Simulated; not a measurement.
# ZnCd3: structure types compared, part 3 of 3

2 trial structures of ZnCd3 are relaxed, then compared.

DFT PBE, scalar-relativistic, plane waves, PAW. Earlier steps stand in the parts before.

### Step 7. Probe: one point at the start (candidate B)

The input, input.yaml:

```yaml
crystal:
  lattice:
    - [0.0, 3.6574160499, 3.6574160499]
    - [3.6574160499, 0.0, 3.6574160499]
    - [3.6574160499, 3.6574160499, 0.0]
  atoms:
    - { symbol: Zn, position: [0.0, 0.0, 0.0] }
    - { symbol: Cd, position: [0.5, 0.5, 0.5] }
    - { symbol: Cd, position: [0.25, 0.25, 0.25] }
    - { symbol: Cd, position: [0.75, 0.75, 0.75] }
basis:
  ecutwfc: 420
kpoints:
  mp_grid: { grid: [4, 4, 4] }
hamiltonian:
  xc: pbe
scf:
  occupations: { method: gaussian, width: 0.1 }
  lower_state_search: "off"
output:
  forces: true
  stress: true
  eigenvalues: true
```

The run is started by

```
> dft run input.yaml --threads 1 --pin off --max-ram 2560MiB --backend cpu --events-out ev --progress --plain --runs-dir out
```

Log, shortened:

```text
[...]
SCF converged after 6 iterations
Free energy (F): -28081.720094 eV
[...]
E sigma→0 (E₀):  -28081.715224 eV
Entropy (-TS):   -0.009741 eV (-2.435 meV/atom)
Fermi energy:    10.246606 eV
[...]
--- Forces (eV/Å), atoms counted from 1 ---
  atom   1  Zn     0.00000000     0.00000000    -0.00000000
  atom   2  Cd     0.00000000     0.00000000     0.00000000
  atom   3  Cd    -0.00000000    -0.00000000    -0.00000000
  atom   4  Cd    -0.00000000    -0.00000000     0.00000000
[...]
--- Stress (GPa, compression-positive) ---
       -4.100339      -0.000000      -0.000000
       -0.000000      -4.100339       0.000000
       -0.000000       0.000000      -4.100339
  P = ⅓ Tr σ = -4.1003 GPa (-41.003 kbar)
--- Band table (eV; the first three rows and the last of 8) ---
[...]
```

It took 1.6 s on 1 thread of Arm Neoverse V2, shared host; peak memory 0.34 GiB.

Read-out: pressure -4.1 GPa, largest force 0.00 eV/Å, gap on this mesh none (metal). Stress or forces are large, so a loose relaxation on a coarse mesh comes first.

### Step 8. A loose first relaxation (candidate B)

input.yaml, as its differences from that of step 7:

```diff
@@ -23 +23,6 @@
   eigenvalues: true
+relax:
+  adjacent_minimum: "off"
+  f_tol: 0.04
+  max_steps: 70
+  cell: { stress_tol: 0.4 }
```

The run is started by

```
> dft run input.yaml --threads 1 --pin off --max-ram 2560MiB --backend cpu --events-out ev --progress --plain --runs-dir out
```

Log:

```text
Warning: RAYON_NUM_THREADS=1 ignored (pool sized by the plan → 1); use --threads N
[... 9 set-up lines as earlier in the session ...]
Crystal: 4 atoms, lattice volume = 97.848 Å³
Basis set: ecut = 420 eV, 1917 PW (Γ), exchange–correlation on 72×72×72 points (8 copies of the dense FFT grid, shifted against one another)
Bands: 44, of which v1, the nominal top of the filled ones, is band 36 counted from 1 (35 counted from 0)
[... 1 set-up line as earlier in the session ...]
Space group: Fm-3m (ITA 225), of the structure as read, at distance tolerance 4.6e-5 Å
k-points: 8 of 64
[... 8 set-up lines as earlier in the session ...]
SCF iter   1: F=—  HF=-28081.720199 eV  |F-HF|=—  |Δ(HF+E_count)|=         —  Δρ=1.39e-3  dr2=3.88e-3  ethr=1.77e-3  ⟨swp⟩=7.8  Hψ=1324  notcnv=0  defer=3
preconditioner: auto → Resta (q_TF=auto, 2.592 Å⁻¹)  ε∞=6.0  [insulator: Δε(μ)=0.389 eV  Ē_g=11.628 eV  σ=0.100 eV  W_gap=0.79  n_scr=26 (ndim 8)  ℏωp=26.0 eV  f_vac=0.000  D(μ)=1.92/eV (n_scr^D=14)  ε∞_Penn≈6.0]
SCF iter   2: F=—  HF=-28081.720403 eV  |F-HF|=—  |Δ(HF+E_count)|=   2.03e-4  Δρ=9.38e-4  dr2=1.26e-3  ethr=5.38e-6  ⟨swp⟩=2.5  Hψ=604  notcnv=0  defer=5
SCF iter   3: F=—  HF=-28081.720243 eV  |F-HF|=—  |Δ(HF+E_count)|=   1.60e-4  Δρ=5.67e-4  dr2=2.66e-4  ethr=1.75e-6  ⟨swp⟩=2.0  Hψ=398  notcnv=0  defer=5
SCF iter   4: F=—  HF=-28081.720119 eV  |F-HF|=—  |Δ(HF+E_count)|=   1.23e-4  Δρ=9.36e-5  dr2=6.88e-6  ethr=3.70e-7  ⟨swp⟩=2.0  Hψ=401  notcnv=0  defer=5
SCF iter   5: F=—  HF=-28081.720094 eV  |F-HF|=—  |Δ(HF+E_count)|=   2.56e-5  Δρ=3.52e-5  dr2=1.03e-6  ethr=9.56e-9  ⟨swp⟩=2.0  Hψ=432  notcnv=0  defer=5
SCF iter   6: F=-28081.720094 eV  HF=-28081.720095 eV  |F-HF|=2.37e-8  |Δ(HF+E_count)|=   6.93e-7  Δρ=6.09e-6  dr2=2.68e-8  ethr=1.39e-10  ⟨swp⟩=7.0  Hψ=1617  notcnv=0
SCF 1 converged in 6 iterations: F = -28081.720094 eV  dr2 = 2.68e-8
relax step   1: F+E_penalty+E_count = -28081.72009450 eV  Δ(F+E_penalty+E_count) = +0.000e0 eV  max|allowed force component| = 6.505e-19 eV/Å  Δτ_max = 0.0000 Å  P = -4.100 GPa  Ω = 97.848 Å³  (6 SCF iters, dr2 threshold 1.00e-7 eV, accepted)
Crystal: 4 atoms, lattice volume = 88.355 Å³
Basis set: ecut = 420 eV, 1759 PW (Γ), exchange–correlation on 72×72×72 points (8 copies of the dense FFT grid, shifted against one another)
[... 2 set-up lines as earlier in the session ...]
iter 1 solved again at ethr=2.13e-5 eV; its pass at ethr=3.10e-3 eV (dr2=1.53e-2 eV) is discarded
SCF iter   1: F=—  HF=-28081.899640 eV  |F-HF|=—  |Δ(HF+E_count)|=         —  Δρ=4.13e-3  dr2=1.66e-2  ethr=2.13e-5  ⟨swp⟩=1.8  Hψ=1717  notcnv=0
preconditioner: auto → Resta (q_TF=auto, 2.637 Å⁻¹)  ε∞=6.2  [insulator: Δε(μ)=0.412 eV  Ē_g=12.058 eV  σ=0.100 eV  W_gap=0.50  n_scr=26 (ndim 8)  ℏωp=27.4 eV  f_vac=0.000  D(μ)=1.08/eV (n_scr^D=0)  ε∞_Penn≈6.2]
SCF iter   2: F=—  HF=-28081.895196 eV  |F-HF|=—  |Δ(HF+E_count)|=   4.44e-3  Δρ=1.44e-3  dr2=2.86e-3  ethr=2.13e-5  ⟨swp⟩=2.0  Hψ=515  notcnv=0
SCF iter   3: F=—  HF=-28081.894486 eV  |F-HF|=—  |Δ(HF+E_count)|=   7.11e-4  Δρ=1.02e-3  dr2=7.83e-4  ethr=3.97e-6  ⟨swp⟩=2.1  Hψ=493  notcnv=0
SCF iter   4: F=—  HF=-28081.894261 eV  |F-HF|=—  |Δ(HF+E_count)|=   2.25e-4  Δρ=4.27e-4  dr2=1.23e-4  ethr=1.09e-6  ⟨swp⟩=2.0  Hψ=419  notcnv=0
SCF iter   5: F=—  HF=-28081.894320 eV  |F-HF|=—  |Δ(HF+E_count)|=   5.97e-5  Δρ=1.37e-4  dr2=8.81e-6  ethr=1.71e-7  ⟨swp⟩=2.2  Hψ=495  notcnv=0
SCF iter   6: F=-28081.894325 eV  HF=-28081.894325 eV  |F-HF|=3.55e-9  |Δ(HF+E_count)|=   4.08e-6  Δρ=1.87e-5  dr2=1.99e-7  ethr=5.56e-10  ⟨swp⟩=3.2  Hψ=1377  notcnv=0
SCF 2 converged in 6 iterations: F = -28081.894325 eV  dr2 = 1.99e-7
relax step   2: F+E_penalty+E_count = -28081.89432451 eV  Δ(F+E_penalty+E_count) = -1.742e-1 eV  max|allowed force component| = 4.915e-18 eV/Å  Δτ_max = 0.0000 Å  P = -1.064 GPa  Ω = 88.355 Å³  energy of the carried Pulay correction = +3.476e-3 eV  (6 SCF iters, dr2 threshold 4.00e-7 eV, accepted)
Crystal: 4 atoms, lattice volume = 85.451 Å³
Basis set: ecut = 420 eV, 1687 PW (Γ), exchange–correlation on 72×72×72 points (8 copies of the dense FFT grid, shifted against one another)
iter 1 solved again at ethr=1.99e-6 eV; its pass at ethr=3.10e-3 eV (dr2=1.43e-3 eV) is discarded
SCF iter   1: F=—  HF=-28081.900901 eV  |F-HF|=—  |Δ(HF+E_count)|=         —  Δρ=1.41e-3  dr2=1.67e-3  ethr=1.99e-6  ⟨swp⟩=2.1  Hψ=1784  notcnv=0
preconditioner: auto → Resta (q_TF=auto, 2.652 Å⁻¹)  ε∞=6.1  [insulator: Δε(μ)=0.418 eV  Ē_g=12.272 eV  σ=0.100 eV  W_gap=0.50  n_scr=26 (ndim 8)  ℏωp=27.8 eV  f_vac=0.000  D(μ)=1.07/eV (n_scr^D=0)  ε∞_Penn≈6.1]
SCF iter   2: F=—  HF=-28081.900439 eV  |F-HF|=—  |Δ(HF+E_count)|=   4.61e-4  Δρ=4.07e-4  dr2=2.16e-4  ethr=1.99e-6  ⟨swp⟩=2.0  Hψ=515  notcnv=0
SCF iter   3: F=—  HF=-28081.900331 eV  |F-HF|=—  |Δ(HF+E_count)|=   1.08e-4  Δρ=3.11e-4  dr2=6.78e-5  ethr=2.99e-7  ⟨swp⟩=2.1  Hψ=527  notcnv=0
SCF iter   4: F=—  HF=-28081.900311 eV  |F-HF|=—  |Δ(HF+E_count)|=   2.02e-5  Δρ=1.21e-4  dr2=9.54e-6  ethr=9.42e-8  ⟨swp⟩=2.0  Hψ=418  notcnv=0
SCF iter   5: F=—  HF=-28081.900310 eV  |F-HF|=—  |Δ(HF+E_count)|=   5.93e-7  Δρ=4.50e-5  dr2=8.84e-7  ethr=1.33e-8  ⟨swp⟩=2.6  Hψ=546  notcnv=0
SCF iter   6: F=-28081.900311 eV  HF=-28081.900311 eV  |F-HF|=5.43e-9  |Δ(HF+E_count)|=   4.18e-7  Δρ=5.83e-6  dr2=2.17e-8  ethr=5.56e-10  ⟨swp⟩=5.0  Hψ=1259  notcnv=0
SCF 3 converged in 6 iterations: F = -28081.900311 eV  dr2 = 2.17e-8
relax step   3: F+E_penalty+E_count = -28081.90031085 eV  Δ(F+E_penalty+E_count) = -5.986e-3 eV  max|allowed force component| = 3.903e-18 eV/Å  Δτ_max = 0.0000 Å  P = +0.587 GPa  Ω = 85.451 Å³  energy of the carried Pulay correction = +4.612e-3 eV  (6 SCF iters, dr2 threshold 4.00e-7 eV, accepted)
Crystal: 4 atoms, lattice volume = 86.393 Å³
iter 1 solved again at ethr=2.42e-7 eV; its pass at ethr=3.10e-3 eV (dr2=1.74e-4 eV) is discarded
SCF iter   1: F=—  HF=-28081.901746 eV  |F-HF|=—  |Δ(HF+E_count)|=         —  Δρ=4.69e-4  dr2=1.88e-4  ethr=2.42e-7  ⟨swp⟩=2.4  Hψ=1650  notcnv=0
preconditioner: auto → Resta (q_TF=auto, 2.647 Å⁻¹)  ε∞=6.1  [insulator: Δε(μ)=0.426 eV  Ē_g=12.241 eV  σ=0.100 eV  W_gap=0.50  n_scr=26 (ndim 8)  ℏωp=27.7 eV  f_vac=0.000  D(μ)=1.08/eV (n_scr^D=0)  ε∞_Penn≈6.1]
SCF iter   2: F=—  HF=-28081.901693 eV  |F-HF|=—  |Δ(HF+E_count)|=   5.32e-5  Δρ=1.35e-4  dr2=2.43e-5  ethr=2.42e-7  ⟨swp⟩=2.0  Hψ=515  notcnv=0
SCF iter   3: F=—  HF=-28081.901684 eV  |F-HF|=—  |Δ(HF+E_count)|=   8.40e-6  Δρ=1.04e-4  dr2=7.67e-6  ethr=3.37e-8  ⟨swp⟩=2.1  Hψ=527  notcnv=0
SCF iter   4: F=—  HF=-28081.901682 eV  |F-HF|=—  |Δ(HF+E_count)|=   2.36e-6  Δρ=4.05e-5  dr2=1.06e-6  ethr=1.06e-8  ⟨swp⟩=2.0  Hψ=418  notcnv=0
SCF iter   5: F=-28081.901682 eV  HF=-28081.901682 eV  |F-HF|=3.63e-8  |Δ(HF+E_count)|=   4.78e-8  Δρ=1.51e-5  dr2=1.00e-7  ethr=5.56e-10  ⟨swp⟩=5.1  Hψ=1277  notcnv=0
SCF 4 converged in 5 iterations: F = -28081.901682 eV  dr2 = 1.00e-7
relax step   4: F+E_penalty+E_count = -28081.90168205 eV  Δ(F+E_penalty+E_count) = -1.371e-3 eV  max|allowed force component| = 9.396e-18 eV/Å  Δτ_max = 0.0000 Å  P = +0.013 GPa  Ω = 86.393 Å³  energy of the carried Pulay correction = +4.240e-3 eV  (5 SCF iters, dr2 threshold 4.00e-7 eV, accepted)
Initial wavefunctions: pseudopotential atomic-orbital guess (no wavefunctions were taken with the density)
iter 1 solved again at ethr=2.23e-8 eV; its pass at ethr=3.10e-3 eV (dr2=1.60e-5 eV) is discarded
SCF iter   1: F=—  HF=-28081.897485 eV  |F-HF|=—  |Δ(HF+E_count)|=         —  Δρ=3.13e-4  dr2=1.48e-5  ethr=2.23e-8  ⟨swp⟩=3.0  Hψ=2289  notcnv=0
preconditioner: auto → Resta (q_TF=auto, 2.647 Å⁻¹)  ε∞=6.1  [insulator: Δε(μ)=0.425 eV  Ē_g=12.235 eV  σ=0.100 eV  W_gap=0.50  n_scr=26 (ndim 8)  ℏωp=27.7 eV  f_vac=0.000  D(μ)=1.08/eV (n_scr^D=0)  ε∞_Penn≈6.1]
SCF iter   2: F=—  HF=-28081.897477 eV  |F-HF|=—  |Δ(HF+E_count)|=   8.03e-6  Δρ=2.14e-4  dr2=1.41e-5  ethr=2.06e-8  ⟨swp⟩=2.1  Hψ=593  notcnv=0
SCF iter   3: F=—  HF=-28081.897454 eV  |F-HF|=—  |Δ(HF+E_count)|=   2.29e-5  Δρ=6.43e-5  dr2=8.80e-7  ethr=1.96e-8  ⟨swp⟩=2.0  Hψ=406  notcnv=0
SCF iter   4: F=—  HF=-28081.897507 eV  |F-HF|=—  |Δ(HF+E_count)|=   5.35e-5  Δρ=1.84e-5  dr2=1.70e-7  ethr=1.22e-9  ⟨swp⟩=2.0  Hψ=541  notcnv=0
SCF iter   5: F=—  HF=-28081.897507 eV  |F-HF|=—  |Δ(HF+E_count)|=   3.35e-8  Δρ=4.44e-6  dr2=2.81e-9  ethr=2.36e-10  ⟨swp⟩=3.0  Hψ=619  notcnv=0
SCF iter   6: F=-28081.897507 eV  HF=-28081.897507 eV  |F-HF|=7.28e-11  |Δ(HF+E_count)|=   2.39e-8  Δρ=1.44e-6  dr2=7.03e-10  ethr=3.56e-12  ⟨swp⟩=4.0  Hψ=1038  notcnv=0
SCF 5 converged in 6 iterations: F = -28081.897507 eV  dr2 = 7.03e-10
relax step   5: F+E_penalty+E_count = -28081.89750744 eV  Δ(F+E_penalty+E_count) = +4.175e-3 eV  max|allowed force component| = 4.337e-18 eV/Å  Δτ_max = 0.0000 Å  P = +0.001 GPa  Ω = 86.393 Å³  stress off target by 1.32e-3 GPa  SCF on the basis re-selected at this cell (its energy is not comparable with the rows above)  (6 SCF iters)
basis re-selected at this cell: Δ(F+E_penalty+E_count) = +4.175e-3 eV, ΔP = -0.012 GPa vs the last step (what re-selecting the basis moved, of the pressure what is left beyond the Pulay correction that the steps carried, after the strain that the cell walked since its last selection, with what the two solves' SCF thresholds leave and, on support functions, any second-order correction that the steps lacked; it is no measure of the basis error at this ecutwfc). This SCF's stress stands 1.32e-3 GPa from its target on what of the cell is left free (relax.cell.stress_tol is 4.00e-1 GPa) and its largest allowed force component is 4.34e-18 eV/Å (relax.f_tol is 4.00e-2 eV/Å): within both
SCF converged after 6 iterations
Free energy (F): -28081.897507 eV
Harris-Foulkes:  -28081.897507 eV  (|F-HF|=7.28e-11)
Internal energy: -28081.892123 eV  (E = F + TS)
E sigma→0 (E₀):  -28081.894815 eV
Entropy (-TS):   -0.005384 eV (-1.346 meV/atom)
Fermi energy:    12.331327 eV
--- Per-component energies (eV) ---
  E_band       = -1222.416732
  E_kinetic    = 1644.115296
  E_local      = -10821.102643  (includes V_loc(G=0)·N_el)
  E_nonlocal   = 708.705868
  E_hartree    = 4986.620158
  E_xc         = -667.516629
  E_vxc        = -716.910299  (∫ρ·V_xc dr)
  E_paw        = -14073.087807  (= ΣΔE_a)
  E_vpaw       = -2010.465418  (= ΣTr[D̂ρ^β])
  E_aug_tail   = -0.000343  (compensation charges beyond the density's cutoff)
  E_ewald      = -9859.626023
  E_smearing   = -0.005384  (= −TS)
  E_closure    = -0.000000  (closes the sum)
  Σ components = -28081.897507   (vs F -28081.897507, Δ=0.00e0)
--- Forces (eV/Å), atoms counted from 1 ---
  atom   1  Zn     0.00000000    -0.00000000     0.00000000
  atom   2  Cd     0.00000000    -0.00000000     0.00000000
  atom   3  Cd    -0.00000000     0.00000000    -0.00000000
  atom   4  Cd     0.00000000    -0.00000000     0.00000000
  max |Σ_I F_I| component: 5.78e-18 eV/Å
--- Stress (GPa, compression-positive) ---
        0.001324       0.000000       0.000000
        0.000000       0.001324      -0.000000
        0.000000      -0.000000       0.001324
  P = ⅓ Tr σ = 0.0013 GPa (0.013 kbar)
--- Band table (eV; the first three rows and the last of 8) ---
  k-point 0: bands = ["-90.2703", "-90.2643", "-90.2639", "-51.3292", "-51.3292", "-51.3292", "-51.3185", "-51.3185", "-51.3185", "-51.3068", "-51.3068", "-51.3068", "3.2240", "3.2240", "3.5082", "3.5082", "3.5082", "3.5547", "3.5547", "3.5547", "4.0065", "4.1717", "4.1717", "4.1908", "4.1908", "4.1908", "4.1960", "4.1960", "5.4902", "5.4902", "5.4902", "5.5402", "5.5402", "13.1376", "14.0256", "14.8848", "14.8848", "14.8848", "14.9376", "14.9376", "14.9376", "16.1958", "16.1958", "16.1958"]
  k-point 1: bands = ["-90.2700", "-90.2644", "-90.2641", "-51.3303", "-51.3303", "-51.3289", "-51.3176", "-51.3176", "-51.3164", "-51.3091", "-51.3065", "-51.3065", "3.3398", "3.3398", "3.3469", "3.4066", "3.4066", "3.6755", "3.6755", "3.7928", "4.0180", "4.0180", "4.0349", "4.1520", "4.1520", "4.2837", "4.2837", "4.6763", "5.4414", "5.4899", "5.4899", "5.5266", "5.5266", "10.1554", "13.0213", "13.7260", "13.7260", "14.5561", "15.0573", "15.0573", "15.9604", "17.2860", "17.2860", "19.9436"]
  k-point 2: bands = ["-90.2698", "-90.2645", "-90.2643", "-51.3313", "-51.3313", "-51.3274", "-51.3170", "-51.3169", "-51.3169", "-51.3102", "-51.3062", "-51.3062", "3.3523", "3.3523", "3.4217", "3.5354", "3.5354", "3.6865", "3.7478", "3.7478", "3.8265", "3.8265", "3.9420", "4.1328", "4.1328", "4.3120", "4.3120", "5.3284", "5.4732", "5.4732", "5.5260", "5.5260", "6.7844", "6.8775", "12.9876", "13.7204", "13.8289", "13.8289", "13.8675", "13.8675", "19.4461", "19.5119", "20.4963", "20.4963"]
  k-point 7: bands = ["-90.2696", "-90.2645", "-90.2645", "-51.3336", "-51.3287", "-51.3287", "-51.3189", "-51.3150", "-51.3150", "-51.3088", "-51.3088", "-51.3058", "3.3249", "3.3249", "3.3514", "3.3736", "3.4944", "3.6973", "3.6973", "3.8680", "3.9191", "3.9625", "3.9625", "4.0605", "4.2167", "4.2167", "4.4139", "5.4667", "5.4774", "5.4857", "5.4857", "5.5374", "8.3821", "8.5412", "8.5867", "8.5867", "15.1194", "15.4504", "15.5200", "15.5200", "20.6628", "20.6628", "20.9810", "21.4873"]
--- Relaxed structure (4 steps of the walk, 4 accepted, 1 SCFs on fresh bases) ---
  F+E_penalty+E_count = -28081.89750744 eV   max|allowed force component| = 4.337e-18 eV/Å   (the final SCF, on the basis selected at the relaxed cell)
  cell:  # Å, volume = 86.3926 Å³
    - [-2.706916395026473e-34, 3.5087209072357584, 3.5087209072357584]
    - [3.5087209072357584, -1.0668435168368227e-34, 3.5087209072357584]
    - [3.5087209072357584, 3.5087209072357584, 3.10499233254575e-34]
  atoms:
    - { symbol: Zn, position: [1.2616030266925504e-35, -8.91349964511041e-36, -1.426159943217666e-35] }
    - { symbol: Cd, position: [0.5, 0.5, 0.5] }
    - { symbol: Cd, position: [0.25, 0.25, 0.25] }
    - { symbol: Cd, position: [0.75, 0.75, 0.75] }
```

Run time: 8.6 s. Hardware: 1 thread of Arm Neoverse V2, shared host; peak memory 0.35 GiB.

Step by step:

| step | energy from step 1 (eV/cell) | largest force component (eV/Å) | pressure (GPa) | volume (Å³) |
| --- | --- | --- | --- | --- |
| 1 | 0.0000 | 0.0000 | -4.10 | 97.85 |
| 2 | -0.1742 | 0.0000 | -1.06 | 88.35 |
| 3 | -0.1802 | 0.0000 | 0.59 | 85.45 |
| 4 | -0.1816 | 0.0000 | 0.01 | 86.39 |
| 5 | -0.1774 | 0.0000 | 0.00 | 86.39 |

Step 1 is the start. Step 5 repeats the geometry before it on a plane-wave basis chosen anew for that cell, so its energy need not be comparable with the rows above.

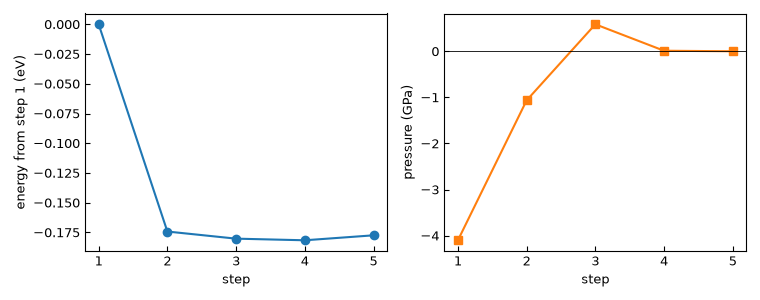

Energy and pressure along the relaxation.

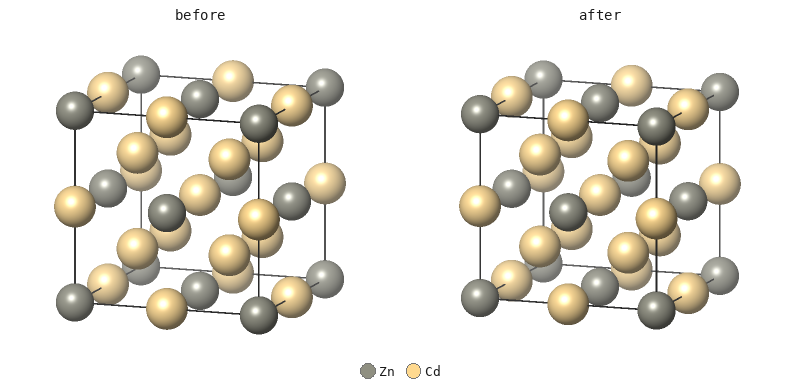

The structure before (left) and after (right) the relaxation, drawn at the same scale.

Lengths and angles in the start's conventional setting:

|  | before | after | change |
| --- | --- | --- | --- |
| a (Å) | 7.315 | 7.017 | -4.1 % |
| b (Å) | 7.315 | 7.017 | -4.1 % |
| c (Å) | 7.315 | 7.017 | -4.1 % |
| volume (Å³/atom) | 24.46 | 21.60 | -11.7 % |
| shortest distance (Å) | 3.167 | 3.039 | -4.1 % |
| space group (0.01 Å) | Fm-3m | Fm-3m | same |

The run keeps the 48 symmetry operations of the start, so it could not have lowered the symmetry.

### Step 9. The relaxation (candidate B)

The input, input.yaml:

```yaml
crystal:
  lattice:
    - [0.0, 3.5087209072, 3.5087209072]
    - [3.5087209072, 0.0, 3.5087209072]
    - [3.5087209072, 3.5087209072, 0.0]
  atoms:
    - { symbol: Zn, position: [0.0, 0.0, 0.0] }
    - { symbol: Cd, position: [0.5, 0.5, 0.5] }
    - { symbol: Cd, position: [0.25, 0.25, 0.25] }
    - { symbol: Cd, position: [0.75, 0.75, 0.75] }
basis:
  ecutwfc: 420
kpoints:
  mp_grid: { grid: [12, 12, 12] }
hamiltonian:
  xc: pbe
scf:
  occupations: { method: gaussian, width: 0.1 }
output:
  forces: true
  stress: true
  eigenvalues: true
relax:
  adjacent_minimum: "off"
  f_tol: 0.01
  max_steps: 80
  cell: { stress_tol: 0.05 }
```

The run is started by

```
> dft run input.yaml --threads 1 --pin off --max-ram 2560MiB --backend cpu --events-out ev --progress --plain --runs-dir out
```

Log, shortened:

```text
Warning: RAYON_NUM_THREADS=1 ignored (pool sized by the plan → 1); use --threads N
[...]
[... 4 set-up lines as earlier in the session ...]
[...]
Crystal: 4 atoms, lattice volume = 86.393 Å³
[...]
  cell:  # Å, volume = 86.5575 Å³
    - [3.5030682726157184e-35, 3.5109514963081323, 3.5109514963081323]
    - [3.5109514963081323, 1.2738430082238976e-35, 3.5109514963081323]
    - [3.5109514963081323, 3.5109514963081323, -6.369215041119488e-36]
  atoms:
    - { symbol: Zn, position: [-5.181654447183341e-36, 2.7516371891939127e-36, 7.683142800995989e-36] }
    - { symbol: Cd, position: [0.5, 0.5, 0.5] }
    - { symbol: Cd, position: [0.25, 0.25, 0.25] }
    - { symbol: Cd, position: [0.75, 0.75, 0.75] }
```

Run time: 35 s. Hardware: 1 thread of Arm Neoverse V2, shared host; peak memory 0.49 GiB.

The steps of the relaxation:

```
step  energy from step 1 (eV/cell)  largest force component (eV/Å)  pressure (GPa)  volume (Å³)
   1                        0.0000                          0.0000            0.08        86.39
   2                        0.0000                          0.0000            0.00        86.56
   3                        0.0000                          0.0000            0.00        86.56
```

Step 1 is the start. Step 3 repeats the geometry before it on a plane-wave basis chosen anew for that cell, so its energy need not be comparable with the rows above.

Lengths and angles in the start's conventional setting:

|  | before | after | change |
| --- | --- | --- | --- |
| a (Å) | 7.017 | 7.022 | +0.1 % |
| b (Å) | 7.017 | 7.022 | +0.1 % |
| c (Å) | 7.017 | 7.022 | +0.1 % |
| volume (Å³/atom) | 21.60 | 21.64 | +0.2 % |
| shortest distance (Å) | 3.039 | 3.041 | +0.1 % |
| space group (0.01 Å) | Fm-3m | Fm-3m | same |

The run keeps the 48 symmetry operations of the start, so it could not have lowered the symmetry.

### Step 10. Results

What follows sums up all 3 parts.

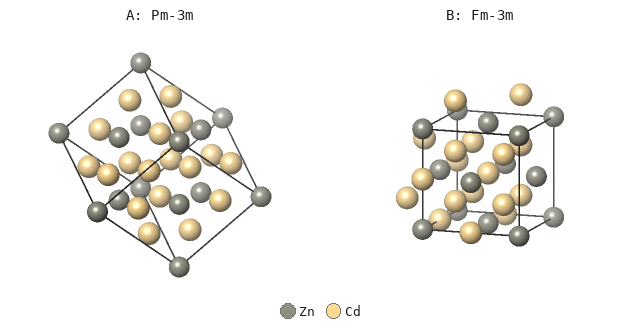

The relaxed structures, one cell each, at one scale.

Formation energies count from the elements, computed with the same settings in runs not shown here.

```
candidate                               start  space group at the end  atoms  volume (Å³/atom)  energy above the lowest (meV/atom)  gap on the mesh (eV)  formation energy (eV/atom)
        A  Cu3Au (L1_2) type (Pm-3m, No. 221)                   Pm-3m      4             21.03                                 0.0                  0.00                      +0.057
        B   BiF3 (D0_3) type (Fm-3m, No. 225)                   Fm-3m      4             21.64                                49.6                  0.00                      +0.106
```

A (Pm-3m) is lowest, 50 meV/atom under B. Other structures, not tried here, may lie lower. The lowest formation energy here, +0.06 eV/atom, is positive, so the elements lie lower than the structures tried; another structure of the compound can lie lower.
